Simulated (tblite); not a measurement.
# Geometry relaxation of C6H16Si2 (part 1 of 2)

- system: C6H16Si2
- method: GFN2-xTB geometry optimisation, gas phase (tblite 0.8.0)

It belongs to a series of runs on one base structure; here: SiH2 inserted into a C-C bond.

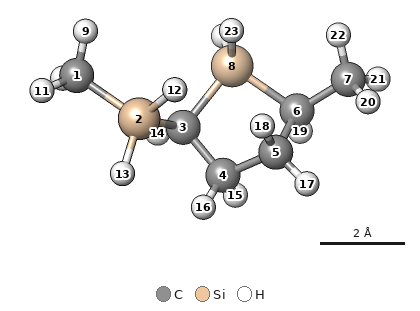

Figure 1. The starting structure (ball-and-stick view, seen at a tilt; atoms are numbered from 1 in the order of the input). Bond lengths as drawn: C–C 1.49 to 1.53 Å, C–H 1.09 to 1.12 Å, C–Si 1.84 to 1.88 Å and H–Si 1.44 to 1.49 Å.

**Input**
```
{"job": {"kind": "relax", "xc": "GFN2-xTB", "basis": "xTB"}, "charge": 0, "multiplicity": 1}
C     -3.406800     0.772400     0.491700
Si    -2.091100    -0.472600     0.141700
C     -0.759600     0.244000    -0.929100
C      0.053300    -0.868700    -1.518700
C      1.183200    -1.175500    -0.560800
C      1.955500     0.138800    -0.506200
C      3.103300     0.121100     0.447700
Si     0.509200     1.168600     0.110200
H     -3.199900     1.257400     1.471600
H     -3.516000     1.535700    -0.312500
H     -4.376400     0.215300     0.604400
H     -1.431900    -0.867600     1.417900
H     -2.658500    -1.642700    -0.508100
H     -1.165900     0.922500    -1.727800
H      0.516100    -0.581600    -2.484500
H     -0.582700    -1.756700    -1.677100
H      1.808200    -2.017700    -0.853600
H      0.728100    -1.292200     0.447800
H      2.205700     0.472100    -1.517000
H      3.351900    -0.940100     0.701500
H      3.976200     0.592100    -0.060400
H      2.888900     0.729700     1.351000
H      0.291000     0.905100     1.542700
H      0.606300     2.560400    -0.231400
```

The first line tells a small driver script what to run in tblite; the rest is the geometry in Å.

Run on 1 CPU thread, shared host.

Launch command:
```bash
OMP_NUM_THREADS=1 python <driver script> task.json out
```

**What the program printed**
```
step      E/eV     max force
  0    -664.55877    1.715
  1    -664.76406    0.783
  2    -664.84272    0.620
  3    -664.91560    0.610
  4    -664.97686    0.506
  5    -665.01354    0.413
  6    -665.03995    0.411
  7    -665.06943    0.430
  8    -665.09566    0.361
  9    -665.11674    0.285
 10    -665.13178    0.244
 11    -665.14269    0.213
 12    -665.15204    0.202
 13    -665.16065    0.223
 14    -665.16844    0.238
 15    -665.17676    0.230
 16    -665.18691    0.281
 17    -665.19829    0.284
 18    -665.20881    0.203
 19    -665.21769    0.223
 20    -665.22526    0.194
 21    -665.23207    0.235
 22    -665.23803    0.169
 23    -665.24223    0.130
 24    -665.24483    0.106
 25    -665.24666    0.099
 26    -665.24826    0.078
 27    -665.24966    0.080
 28    -665.25090    0.067
 29    -665.25217    0.092
 30    -665.25373    0.100
 31    -665.25576    0.095
 32    -665.25823    0.103
 33    -665.26092    0.122
 34    -665.26378    0.108
 35    -665.26701    0.120
 36    -665.27072    0.135
 37    -665.27482    0.133
 38    -665.27939    0.140
 39    -665.28467    0.191
 40    -665.29102    0.215
 41    -665.29830    0.191
 42    -665.30531    0.178
 43    -665.29519    0.623
 44    -665.31358    0.153
 45    -665.31644    0.131
 46    -665.32489    0.216
 47    -665.32879    0.169
 48    -665.34269    0.212
 49    -665.35175    0.165
 50    -665.35275    0.338
 51    -665.36088    0.207
 52    -665.36417    0.135
 53    -665.37113    0.140
 54    -665.37445    0.139
 55    -665.38017    0.120
 56    -665.38475    0.114
 57    -665.38882    0.114
 58    -665.39122    0.121
 59    -665.39237    0.089
 60    -665.39402    0.069
 61    -665.39521    0.063
 62    -665.39610    0.056
 63    -665.39647    0.036
 64    -665.39684    0.041
 65    -665.39714    0.042
 66    -665.39751    0.042
 67    -665.39783    0.039
 68    -665.39809    0.035
 69    -665.39831    0.031
 70    -665.39858    0.038
 71    -665.39891    0.040
 72    -665.39926    0.035
 73    -665.39958    0.037
 74    -665.39984    0.035
 75    -665.40009    0.032
 76    -665.40038    0.028
 77    -665.40066    0.028
 78    -665.40090    0.027
 79    -665.40110    0.026
 80    -665.40134    0.034
 81    -665.40169    0.035
 82    -665.40212    0.045
 83    -665.40253    0.043
 84    -665.40283    0.035
 85    -665.40307    0.030
 86    -665.40332    0.033
 87    -665.40360    0.036
 88    -665.40388    0.036
 89    -665.40415    0.034
 90    -665.40444    0.039
 91    -665.40480    0.048
 92    -665.40521    0.044
 93    -665.40559    0.040
 94    -665.40589    0.041
 95    -665.40615    0.036
 96    -665.40642    0.030
 97    -665.40676    0.044
 98    -665.40712    0.044
 99    -665.40742    0.031
100    -665.40763    0.033
101    -665.40779    0.034
102    -665.40797    0.035
103    -665.40838    0.032
104    -665.40866    0.038
105    -665.40900    0.030
106    -665.40918    0.026
107    -665.40933    0.024
108    -665.40945    0.022
109    -665.40958    0.023
110    -665.40974    0.023
111    -665.40991    0.029
112    -665.41009    0.029
113    -665.41026    0.024
114    -665.41042    0.023
115    -665.41054    0.021
116    -665.41065    0.018
117    -665.41075    0.019
118    -665.41083    0.021
119    -665.41089    0.015
120    -665.41092    0.010
121    -665.41094    0.010
```

**Trajectory as extended XYZ (Å, eV, eV/Å), 9 of the 122 frames kept, from step=0 to step=121**
```
24
Properties=species:S:1:pos:R:3:forces:R:3 step=0 energy=-664.55877
C    -3.4068    0.7724    0.4917   -1.4780   0.6640   0.5610
Si   -2.0911   -0.4726    0.1417    0.2560  -0.7530   0.5320
C    -0.7596    0.2440   -0.9291   -0.2240   1.3290  -0.8730
C     0.0533   -0.8687   -1.5187    0.1700  -1.2040  -0.9990
C     1.1832   -1.1755   -0.5608   -0.1570   0.3970   0.2870
C     1.9555    0.1388   -0.5062   -0.9310   0.2580   0.0910
C     3.1033    0.1211    0.4477    1.5210   0.0410   0.1470
Si    0.5092    1.1686    0.1102   -0.2570   0.6440   0.2420
H    -3.1999    1.2574    1.4716   -0.3150  -0.0860  -0.8890
H    -3.5160    1.5357   -0.3125   -0.0140  -0.5620   0.8370
H    -4.3764    0.2153    0.6044    0.7990   0.8220  -0.1200
H    -1.4319   -0.8676    1.4179   -0.3480  -0.1440  -0.1660
H    -2.6585   -1.6427   -0.5081   -0.1420  -0.3090  -0.0890
H    -1.1659    0.9225   -1.7278    0.1820  -0.6630   0.5870
H     0.5161   -0.5816   -2.4845   -0.3750  -0.1790   0.2550
H    -0.5827   -1.7567   -1.6771    0.3300   0.1550  -0.2150
H     1.8082   -2.0177   -0.8536   -0.1340  -0.1340   0.0720
H     0.7281   -1.2922    0.4478    0.5220  -0.7120  -0.5920
H     2.2057    0.4721   -1.5170    0.4080  -0.3090   0.0900
H     3.3519   -0.9401    0.7015    0.0150   1.0410   0.0660
H     3.9762    0.5921   -0.0604   -0.3130  -0.4480   0.6060
H     2.8889    0.7297    1.3510    0.3080  -0.7140  -0.3930
H     0.2910    0.9051    1.5427    0.1500   0.2460  -0.0440
H     0.6063    2.5604   -0.2314    0.0260   0.6210   0.0080
24
Properties=species:S:1:pos:R:3:forces:R:3 step=15 energy=-665.17676
C    -3.4869    0.7898    0.5344   -0.1160   0.1170   0.0390
Si   -2.1502   -0.5064    0.1740   -0.0950  -0.0210   0.1480
C    -0.7818    0.2236   -0.9232    0.0160   0.0440  -0.0370
C     0.0614   -0.9008   -1.5452    0.0300  -0.0500  -0.0480
C     1.2305   -1.1776   -0.6139   -0.0050  -0.0700   0.0390
C     1.9590    0.1566   -0.4431    0.0960  -0.0200  -0.0190
C     3.1748    0.1114    0.4822    0.1370   0.0090   0.1250
Si    0.4944    1.2740    0.0376    0.0110   0.0390   0.1150
H    -3.2729    1.3332    1.4511    0.0460  -0.0080  -0.0580
H    -3.5672    1.5212   -0.2662    0.0070  -0.0340   0.0280
H    -4.4691    0.3390    0.6594    0.1140  -0.0360  -0.0220
H    -1.5967   -1.0085    1.4385    0.0010   0.0040   0.0580
H    -2.7309   -1.6724   -0.5002   -0.1060  -0.0470  -0.1060
H    -1.2592    0.7941   -1.7237    0.0160   0.0440   0.0320
H     0.4672   -0.5826   -2.5102   -0.0900  -0.0100  -0.0390
H    -0.5356   -1.8010   -1.7082    0.0550   0.0050  -0.0490
H     1.8896   -1.9560   -1.0036    0.0270  -0.0050  -0.0650
H     0.8301   -1.5178    0.3406    0.0810  -0.0810   0.1270
H     2.3236    0.4172   -1.4372    0.0110   0.1320  -0.1420
H     3.4575   -0.9125    0.7261   -0.0520  -0.0020  -0.0890
H     4.0339    0.5868    0.0104   -0.0250  -0.0250   0.0090
H     3.0079    0.6310    1.4216   -0.1360  -0.0050   0.0620
H     0.3193    1.1749    1.4895   -0.0460  -0.0160   0.1170
H     0.5894    2.7027   -0.2493    0.0200   0.0360  -0.2260
24
Properties=species:S:1:pos:R:3:forces:R:3 step=30 energy=-665.25373
C    -3.4982    0.8117    0.5562    0.0000   0.0080  -0.0040
Si   -2.2035   -0.5301    0.2076    0.0800  -0.0580  -0.0140
C    -0.7850    0.1770   -0.8559    0.0010   0.0540   0.0060
C     0.0684   -0.9206   -1.5235   -0.0310   0.0500   0.0120
C     1.3036   -1.1797   -0.6673   -0.0560  -0.0210  -0.0380
C     1.9844    0.1748   -0.4360   -0.0260  -0.0530  -0.0150
C     3.1714    0.0951    0.5268    0.0140  -0.0160   0.0310
Si    0.5016    1.2773    0.0357   -0.0390   0.0200   0.0200
H    -3.2506    1.3941    1.4373    0.0340   0.0100  -0.0050
H    -3.5906    1.5002   -0.2774   -0.0200   0.0220  -0.0100
H    -4.4739    0.3665    0.7234    0.0040   0.0110   0.0230
H    -1.7152   -1.0815    1.4806    0.0110  -0.0100  -0.0220
H    -2.8500   -1.6199   -0.5471    0.0160   0.0090   0.0080
H    -1.2641    0.7755   -1.6376   -0.0030  -0.0710  -0.0220
H     0.4056   -0.5636   -2.5025   -0.0440  -0.0690   0.0140
H    -0.5051   -1.8392   -1.6795    0.0630   0.0630   0.0080
H     1.9791   -1.8833   -1.1626   -0.0070   0.0010   0.0130
H     0.9992   -1.6189    0.2870    0.0220   0.0410  -0.0190
H     2.3535    0.5056   -1.4127    0.0560  -0.0220   0.0080
H     3.4715   -0.9403    0.6783    0.0230  -0.0190  -0.0390
H     4.0325    0.6328    0.1355   -0.0350   0.0360   0.0150
H     2.9390    0.5128    1.5033   -0.0640  -0.0060   0.0160
H     0.3105    1.3409    1.4888    0.0120   0.0150  -0.0010
H     0.6040    2.6328   -0.5173   -0.0090   0.0040   0.0160
24
Properties=species:S:1:pos:R:3:forces:R:3 step=45 energy=-665.31644
C    -3.4112    0.8361    0.5853    0.0330  -0.0600   0.0160
Si   -2.1760   -0.5518    0.2052   -0.0470   0.0080   0.0080
C    -0.7902    0.1791   -0.8705   -0.0400  -0.0500  -0.0060
C     0.0312   -0.9480   -1.5191    0.0730   0.0360  -0.0280
C     1.3100   -1.1650   -0.7217    0.0570   0.0520   0.0540
C     1.9863    0.1886   -0.4679    0.0350   0.0370   0.0420
C     3.0698    0.0812    0.6059   -0.0070  -0.0440  -0.0290
Si    0.5046    1.3188   -0.0480    0.0180  -0.0310  -0.0140
H    -3.0305    1.4897    1.3640   -0.0480   0.0110  -0.0090
H    -3.6098    1.4462   -0.2925   -0.0010  -0.0380   0.0560
H    -4.3548    0.4199    0.9215   -0.0140   0.0640   0.0480
H    -1.6651   -1.1780    1.4320   -0.0060   0.0400   0.0180
H    -2.8393   -1.6094   -0.5846   -0.0280   0.0520   0.0510
H    -1.3050    0.7333   -1.6595    0.0330   0.0380  -0.0420
H     0.2890   -0.6615   -2.5392    0.0980   0.0100  -0.0870
H    -0.5372   -1.8799   -1.5771    0.0280   0.0340  -0.0240
H     1.9773   -1.8544   -1.2460    0.0190   0.0020   0.0360
H     1.0597   -1.6044    0.2459   -0.0430  -0.0700   0.0090
H     2.4657    0.5173   -1.3961   -0.0450  -0.0500  -0.0100
H     3.5792   -0.8769    0.5233    0.0940  -0.0280  -0.0280
H     3.8178    0.8654    0.5028   -0.1020   0.0400  -0.0070
H     2.6507    0.1455    1.6080   -0.0360  -0.0230  -0.0210
H     0.3792    1.4685    1.4063   -0.0700  -0.0250   0.0150
H     0.5870    2.6595   -0.6370   -0.0010  -0.0060  -0.0500
```

Timing: the GFN2-xTB geometry optimisation behind this (24 atoms in its input) needed 2 s on one thread of Arm Neoverse N1, with a peak memory of 0.18 GiB. The machine was shared, so the time is rough.
